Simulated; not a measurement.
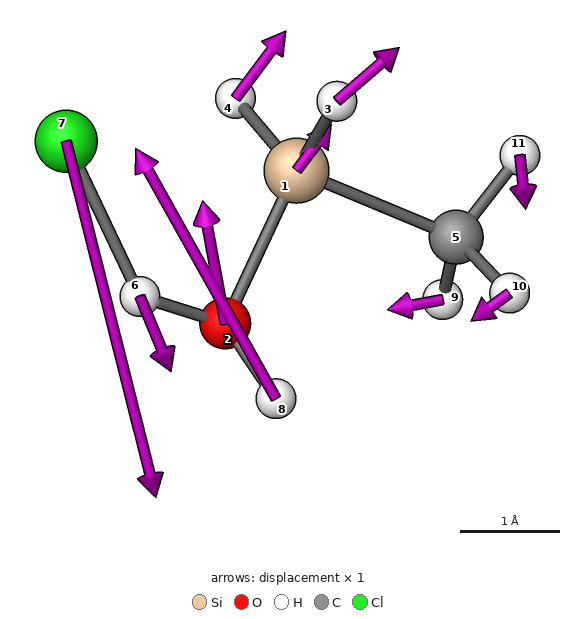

This is a relaxation of CH7ClOSi (started from a transition state, displaced along its imaginary mode). The starting structure is drawn; purple arrows show the displacements, at their true length. The two geometries are superimposed by the best rigid fit.

The picture is a ball-and-stick view, seen from a free direction.

Level of theory: RKS PBE0-D4/def2-TZVP. (force threshold 0.005 eV/Å; at most 200 steps)

> What happened in the run?

The energy falls by 1.029 eV in 85 accepted moves (94 points after the start). The largest force component goes from 1.3 to 0.0021 eV/Å. The line search rejected the trial steps at points 24, 30, 32, 55, 57, 61, 64, 68 and more of the run, counted from 0. Cl7 moves most after the best rigid fit: 3.83 Å. By element the largest moves are Cl 3.83 Å, H 2.98 Å, O 1.36 Å, Si 0.60 Å, C 0.25 Å. Near-neighbour distances that change, for instance: Si1–Cl7 2.611 → 4.229 Å, Si1–H6 2.183 → 3.058 Å, O2–H6 1.044 → 1.798 Å, H6–Cl7 1.783 → 1.303 Å. Bonds break, among them: O2–H6 (1.04 → 1.80 Å). Bond angles that change, for instance: H3–Si1–H4 121.0° → 108.0°, O2–Si1–C5 95.2° → 106.3°, H3–Si1–C5 103.4° → 112.0°. Among other motions, groups turn about Si1–O2 by about 140°.

Timing: the PBE0-D4/def2-TZVP run behind this (11 atoms in its input) took 4.2 min of wall time on 4 threads of Arm Neoverse V1. The command was `dft run in.yaml --threads 4 --pin off --events-out ev --progress --plain --max-ram 9574MiB`. The host was shared, and the program was a development build.
